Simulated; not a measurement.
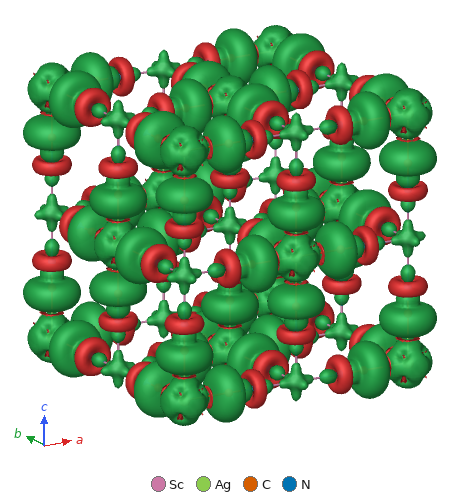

*ScAgC₆N₆. Isosurfaces of the spin density at +0.006 (green) and −0.006 e/Å³ (red), seen at an oblique angle. Sticks mark near contacts.*

Space group Fm-3m; a structure generated by program, which may or may not match a known phase; spin-polarised.

Level of theory: DFT PBE, scalar-relativistic, plane waves, PAW.

Core electrons are frozen (PAW), and the valence fields are smoothed inside the atomic spheres.

ScAgC₆N₆, 56 atoms, a = 11.16 Å, b = 11.16 Å, c = 11.16 Å, α = 90.00°, β = 90.00°, γ = 90.00°.

Question: Describe the spin distribution.

Answer: The largest spin moments sit on Ag: +0.7 μB (×4) in one cell of 56 atoms, with smaller moments on other sites: C (up to +0.07 μB): parallel main moments, as they must be, since the calculation's own cell holds one magnetic site. The cell of the calculation (14 atoms) carries 2.0 μB of net spin moment.

The PBE cell relaxation behind this (14 atoms in its input) took 38 s on one thread of AMD EPYC 9R14 (Zen 4), with a peak memory of 0.87 GiB. The host was shared, and the program was a development build.
